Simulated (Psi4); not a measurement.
# CH4As: single-point calculation (part 1 of 2)

System: CH4As, multiplicity 2, SMILES C[AsH].
Method: PBE/def2-TZVP, UKS (Psi4 1.11).

The geometry comes from this level: PBE0-D4/def2-TZVP.

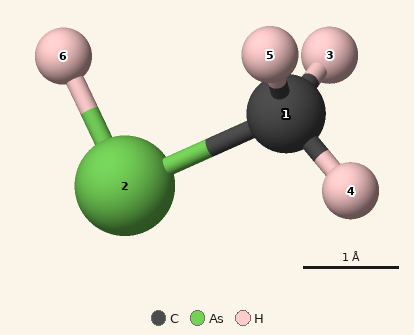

Figure 1. The structure (ball-and-stick view, seen at a tilt; atoms are numbered from 1 in the order of the input).

**The input (ch4as.inp)**
```
memory 1600 mb

molecule mol {
  0 2
  C      0.022300    -0.363400    -0.429300
  As     0.319400     0.121300     1.453800
  H     -1.034100    -0.264500    -0.684500
  H      0.333200    -1.396000    -0.584800
  H      0.601600     0.288500    -1.085200
  H     -0.200200     1.550100     1.283800
  symmetry c1
}

set globals {
  basis def2-TZVP
  reference uks
  scf_type df
  basis_guess true
}

E = energy('pbe')
print_variables()
```

Machine: 1 thread of Intel Xeon (Sapphire Rapids), 16 GiB of memory available, shared host.

Command:
```bash
psi4 -n 1 ch4as.inp ch4as.out
```

**Output**
```
Psi4 1.11 release

  //>>>>>>>>>>>>>>>>>>>>>>>>>>>>>>>>>>>//
  //    Guess SCF, def2-sv_p_ Basis    //
  //<<<<<<<<<<<<<<<<<<<<<<<<<<<<<<<<<<<//

   => Loading Basis Set <=

    Name: DEF2-SV_P_
    Role: ORBITAL
    Keyword: BASIS

         ---------------------------------------------------------
                           SCF Castup computation
         ---------------------------------------------------------
                                   SCF
                              UKS Reference
                        1 Threads,   1525 MiB Core
         ---------------------------------------------------------

  ==> Geometry <==

    Molecular point group: c1
    Full point group: C1

    Geometry (in Angstrom), charge = 0, multiplicity = 2:

       Center              X                  Y                   Z               Mass
    ------------   -----------------  -----------------  -----------------  -----------------
         C           -0.240426258330    -0.417347519492    -1.558349671963    12.000000000000
         AS           0.056673741670     0.067352480508     0.324750328037    74.921594570000
         H           -1.296826258330    -0.318447519492    -1.813549671963     1.007825032230
         H            0.070473741670    -1.449947519492    -1.713849671963     1.007825032230
         H            0.338873741670     0.234552480508    -2.214249671963     1.007825032230
         H           -0.462926258330     1.496152480508     0.154750328037     1.007825032230

  Running in c1 symmetry.

  Rotational constants: A =      3.07099  B =      0.31042  C =      0.29769 [cm^-1]
  Rotational constants: A =  92065.88718  B =   9306.21245  C =   8924.47933 [MHz]
  Nuclear repulsion =   96.581979189143951

  Charge       = 0
  Multiplicity = 2
  Electrons    = 43
  Nalpha       = 22
  Nbeta        = 21

  ==> Algorithm <==

  SCF Algorithm Type is DF.
  DIIS enabled.
  MOM disabled.
  Fractional occupation disabled.
  Guess Type is SAD.
  Energy threshold   = 1.00e-06
  Density threshold  = 1.00e-06
  Integral threshold = 1.00e-12

  ==> Primary Basis <==

  Basis Set: DEF2-SV_P_
    Blend: DEF2-SV_P_
    Number of shells: 26
    Number of basis functions: 54
    Number of Cartesian functions: 58
    Spherical Harmonics?: true
    Max angular momentum: 2

  ==> DFT Potential <==

   => LibXC <=

    Version 7.1.2

   => Composite Functional: PBE <=

    PBE GGA Exchange-Correlation Functional

    Deriv               =              1
    GGA                 =           TRUE
    Meta                =          FALSE

    Exchange Hybrid     =          FALSE
    MP2 Hybrid          =          FALSE

   => Exchange Functionals <=

    1.0000     XC_GGA_X_PBE

   => Correlation Functionals <=

    1.0000     XC_GGA_C_PBE

   => LibXC Density Thresholds  <==

    XC_GGA_C_PBE:  1.00E-12
    XC_GGA_X_PBE:  1.00E-15

   => Molecular Quadrature <=

    Radial Scheme          =       TREUTLER
    Pruning Scheme         =           NONE
    Nuclear Scheme         =       TREUTLER

    Blocking Scheme        =         OCTREE
    BS radius alpha        =              1
    Pruning alpha          =              1
    Radial Points          =             75
    Spherical Points       =            302
    Total Points           =         129829
    Total Blocks           =           1034
    Max Points             =            256
    Max Functions          =             54
    Weights Tolerance      =       1.00E-15

   => Loading Basis Set <=

    Name: (DEF2-SV_P_ AUX)
    Role: JKFIT
    Keyword: DF_BASIS_SCF

  ==> Integral Setup <==

  DFHelper Memory: AOs need 0.011 GiB; user supplied 0.953 GiB.
  SCF_SUBTYPE=INCORE selected. In-core MEM_DF algorithm will be used.
  Using in-core AOs.

  ==> MemDFJK: Density-Fitted J/K Matrices <==

    J tasked:                   Yes
    K tasked:                    No
    wK tasked:                   No
    Memory [MiB]:               975
    Algorithm:                 Core
    Schwarz Cutoff:           1E-12
    Mask sparsity (%):       0.3429
    Fitting Condition:        1E-10

   => Auxiliary Basis Set <=

  Basis Set: (DEF2-SV_P_ AUX)
    Blend: DEF2-UNIVERSAL-JKFIT
    Number of shells: 109
    Number of basis functions: 413
    Number of Cartesian functions: 540
    Spherical Harmonics?: true
    Max angular momentum: 5

  Cached 100.0% of DFT collocation blocks in 0.165 [GiB].

  Minimum eigenvalue in the overlap matrix is 9.9404446780E-03.
  Reciprocal condition number of the overlap matrix is 2.0016543893E-03.
    Using symmetric orthogonalization.

  ==> Pre-Iterations <==

  SCF Guess: Superposition of Atomic Densities via on-the-fly atomic UHF (no occupation information).

   -------------------------
    Irrep   Nso     Nmo
   -------------------------
     A         54      54
   -------------------------
    Total      54      54
   -------------------------

  ==> Iterations <==

                           Total Energy        Delta E     RMS |[F,P]|

   @DF-UKS iter SAD: -2272.39278651388577   -2.27239e+03   0.00000e+00
   @DF-UKS iter   1: -2274.40088196118450   -2.00810e+00   4.38665e-02 ADIIS/DIIS
   @DF-UKS iter   2: -2273.14705507113194    1.25383e+00   6.92933e-02 ADIIS/DIIS
   @DF-UKS iter   3: -2275.62013354211786   -2.47308e+00   5.67377e-03 ADIIS/DIIS
   @DF-UKS iter   4: -2275.63664315712413   -1.65096e-02   6.75946e-04 ADIIS/DIIS
   @DF-UKS iter   5: -2275.63766868520861   -1.02553e-03   2.68601e-04 ADIIS/DIIS
   @DF-UKS iter   6: -2275.63774771462977   -7.90294e-05   7.73369e-05 DIIS
   @DF-UKS iter   7: -2275.63775521387652   -7.49925e-06   1.81823e-05 DIIS
   @DF-UKS iter   8: -2275.63775597677522   -7.62899e-07   2.14465e-06 DIIS
   @DF-UKS iter   9: -2275.63775599184282   -1.50676e-08   5.62765e-07 DIIS
  Energy and wave function converged.

  ==> Post-Iterations <==

   Electrons on quadrature grid:
      Nalpha   =   22.0000072991 ; deviation = 7.299e-06
      Nbeta    =   21.0000017663 ; deviation = 1.766e-06
      Ntotal   =   43.0000090654 ; deviation = 9.065e-06

   @Spin Contamination Metric:   2.824321829E-03
   @S^2 Expected:                7.500000000E-01
   @S^2 Observed:                7.528243218E-01
   @S   Expected:                5.000000000E-01
   @S   Observed:                5.000000000E-01

    Orbital Energies [Eh]
    ---------------------

    Alpha Occupied:

       1A   -424.054688     2A    -53.163444     3A    -47.560858
       4A    -47.559664     5A    -47.558564     6A     -9.893798
       7A     -6.721115     8A     -4.828207     9A     -4.826250
      10A     -4.822427    11A     -1.501292    12A     -1.500761
      13A     -1.497801    14A     -1.497186    15A     -1.495497
      16A     -0.648822    17A     -0.520230    18A     -0.375669
      19A     -0.372464    20A     -0.303523    21A     -0.247533
      22A     -0.183754

    Alpha Virtual:

      23A     -0.001463    24A      0.038850    25A      0.074358
      26A      0.102069    27A      0.104005    28A      0.209129
      29A      0.308879    30A      0.329325    31A      0.338536
      32A      0.377522    33A      0.379842    34A      0.407630
      35A      0.480574    36A      0.522994    37A      0.560345
      38A      0.577421    39A      0.630720    40A      0.653112
      41A      0.655180    42A      0.662561    43A      0.801158
      44A      0.864716    45A      1.638068    46A      1.645841
      47A      1.980208    48A      2.060329    49A      2.062673
      50A      2.616505    51A      2.700847    52A      2.702242
      53A      2.727867    54A      2.889207

    Beta Occupied:

       1A   -424.053342     2A    -53.162958     3A    -47.559161
       4A    -47.558589     5A    -47.558082     6A     -9.894153
       7A     -6.719344     8A     -4.825298     9A     -4.823946
      10A     -4.821524    11A     -1.496975    12A     -1.496414
      13A     -1.496331    14A     -1.493457    15A     -1.493454
      16A     -0.643581    17A     -0.501977    18A     -0.374063
      19A     -0.367901    20A     -0.299013    21A     -0.236656

    Beta Virtual:

      22A     -0.127165    23A      0.005646    24A      0.052043
      25A      0.077795    26A      0.104978    27A      0.105248
      28A      0.238792    29A      0.314457    30A      0.346752
      31A      0.353049    32A      0.389245    33A      0.420777
      34A      0.443297    35A      0.485725    36A      0.530410
      37A      0.567816    38A      0.599641    39A      0.636924
      40A      0.657759    41A      0.659286    42A      0.677241
      43A      0.811323    44A      0.873023    45A      1.640064
      46A      1.645345    47A      1.980689    48A      2.061301
      49A      2.062419    50A      2.636526    51A      2.707308
      52A      2.722445    53A      2.748426    54A      2.896688

    Final Occupation by Irrep:
              A
    DOCC [    21 ]
    SOCC [     1 ]
    NA   [    22 ]
    NB   [    21 ]

  @DF-UKS Final Energy: -2275.63775599184282

   => Energetics <=

    Nuclear Repulsion Energy =             96.5819791891439507
    One-Electron Energy =               -3359.7650858241331662
    Two-Electron Energy =                1077.0782479289730418
    DFT Exchange-Correlation Energy =     -89.5328972858267917
    Empirical Dispersion Energy =           0.0000000000000000
    VV10 Nonlocal Energy =                  0.0000000000000000
    Total Energy =                      -2275.6377559918428233

  UHF NO Occupations:
  HONO-2 :   20  A 1.9996713
  HONO-1 :   21  A 1.9991093
  HONO-0 :   22  A 1.0000000
  LUNO+0 :   23  A 0.0008907
  LUNO+1 :   24  A 0.0003287
  LUNO+2 :   25  A 0.0001516
  LUNO+3 :   26  A 0.0000225

Computation Completed

  //>>>>>>>>>>>>>>>>>>>>>>>>>>>>>>>>>>>//
  //                PBE                //
  //<<<<<<<<<<<<<<<<<<<<<<<<<<<<<<<<<<<//

   => Loading Basis Set <=

    Name: DEF2-TZVP
    Role: ORBITAL
    Keyword: BASIS

         ---------------------------------------------------------
                                   SCF
                              UKS Reference
                        1 Threads,   1525 MiB Core
         ---------------------------------------------------------

  ==> Geometry <==

    Molecular point group: c1
    Full point group: C1

    Geometry (in Angstrom), charge = 0, multiplicity = 2:

       Center              X                  Y                   Z               Mass
    ------------   -----------------  -----------------  -----------------  -----------------
         C           -0.240426258330    -0.417347519492    -1.558349671963    12.000000000000
         AS           0.056673741670     0.067352480508     0.324750328037    74.921594570000
         H           -1.296826258330    -0.318447519492    -1.813549671963     1.007825032230
         H            0.070473741670    -1.449947519492    -1.713849671963     1.007825032230
         H            0.338873741670     0.234552480508    -2.214249671963     1.007825032230
         H           -0.462926258330     1.496152480508     0.154750328037     1.007825032230

  Running in c1 symmetry.

  Rotational constants: A =      3.07099  B =      0.31042  C =      0.29769 [cm^-1]
  Rotational constants: A =  92065.88718  B =   9306.21245  C =   8924.47933 [MHz]
  Nuclear repulsion =   96.581979189143951

  Charge       = 0
  Multiplicity = 2
  Electrons    = 43
  Nalpha       = 22
  Nbeta        = 21

  ==> Algorithm <==

  SCF Algorithm Type is DF.
  DIIS enabled.
  MOM disabled.
  Fractional occupation disabled.
  Guess Type is SAD.
  Energy threshold   = 1.00e-06
  Density threshold  = 1.00e-06
  Integral threshold = 1.00e-12

  ==> Primary Basis <==
```

Time and hardware: the Psi4 run behind this (6 atoms in its input) took 7.8 s on one thread of Intel Xeon Platinum 8488C (Sapphire Rapids). The machine was shared, so the time is rough.
